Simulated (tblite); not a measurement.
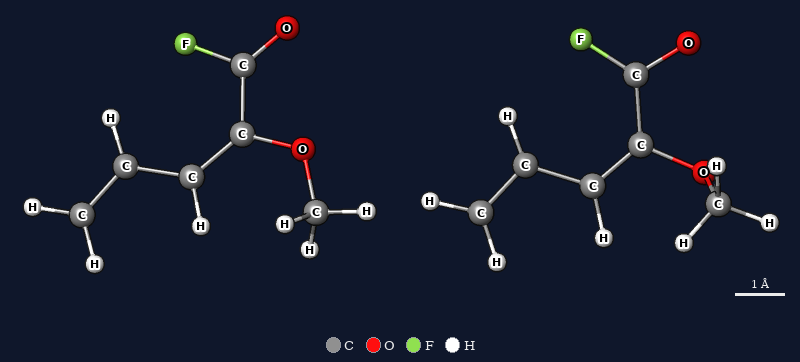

Two geometries of C6H7FO2, drawn at one scale. One is the start of a relaxation, the other its converged end. Style: ball-and-stick. Shown at a tilt.

These are results of tblite, GFN2-xTB geometry optimisation, gas phase, not measurements. 

Q: Which geometry has the lower energy?

A: The left one is the relaxed one. Over 116 geometry steps the energy falls by 85.3 kJ/mol. The largest move after the best rigid fit is that of an H atom, 1.36 Å. Largest moves by element: H 1.36 Å, O 0.76 Å, F 0.56 Å, C 0.39 Å. Some distances before and after: C–O 1.261 → 1.183 Å, C–O 1.423 → 1.363 Å, C–C 1.296 → 1.355 Å, C–H 1.121 → 1.088 Å. Bond angles that change, for instance: C–C–F 126.4° → 113.9°, C–C–O 117.1° → 127.7°, O–C–C 117.0° → 107.3°. Groups turn about C–O by about 70°.

The GFN2-xTB geometry optimisation behind this (16 atoms in its input) took 0.73 s of wall time on one thread of Arm Neoverse V1, with a peak memory of 0.18 GiB. The host was shared, so the time is rough.
